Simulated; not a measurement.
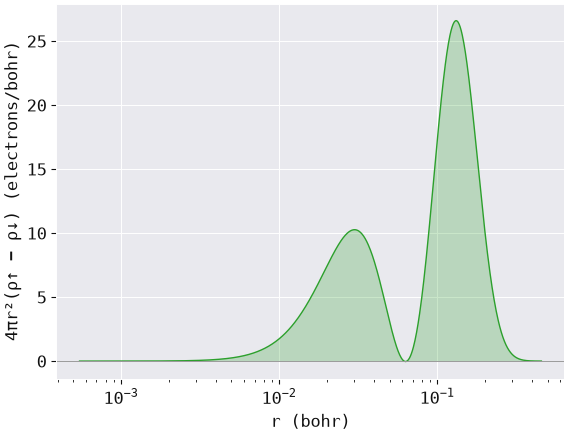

The uranium ion U⁷⁷⁺; electrons: [Ne] 3s2 3p3 (high spin). Level of theory: scalar-relativistic Kohn-Sham, PBE, spin-polarised, spherical densities, point nucleus. Computed with the in-house radial solver.

The plot shows the radial spin density.

### Read the plot.

The curve integrates to 3 unpaired electrons, held by 3p (+3). Its largest value, 26.6 electrons/bohr, lies near r = 0.13 bohr. Regions of the opposite sign are negligible.

Run time: the run behind this took 0.15 s (wall time) on one thread (processor not recorded).
